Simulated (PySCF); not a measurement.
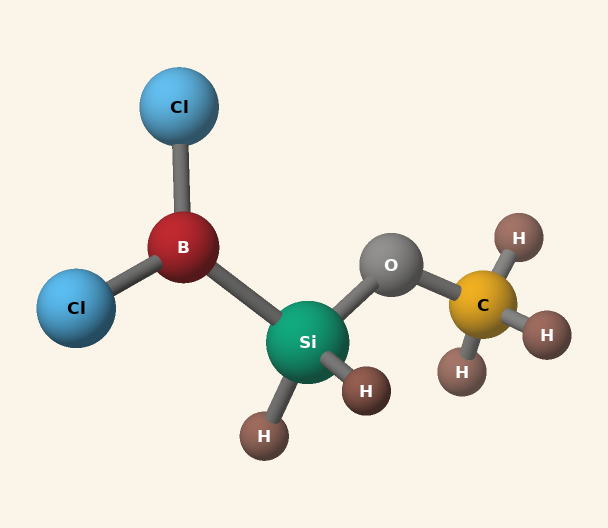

Ball-and-stick drawing of a structure.

Computed geometry: PBE0-D3(BJ)/def2-SVP optimisation. No frequency run is at hand to confirm it as a minimum.

Identify the structure.

The molecule is CH₅BCl₂OSi. Its SMILES string is `CO[SiH2]B(Cl)Cl`. It has no ring. Among its groups: Si–H bond, Si–O bond. Coordination: 1 C tetrahedral; 1 O bent; 1 Si tetrahedral; 1 B trigonal planar.

The PBE0-D3(BJ)/def2-SVP geometry optimisation behind this (11 atoms in its input) took 46 s of wall time on one thread of Arm Neoverse V2, with a peak memory of 0.52 GiB. The host was shared with other jobs.
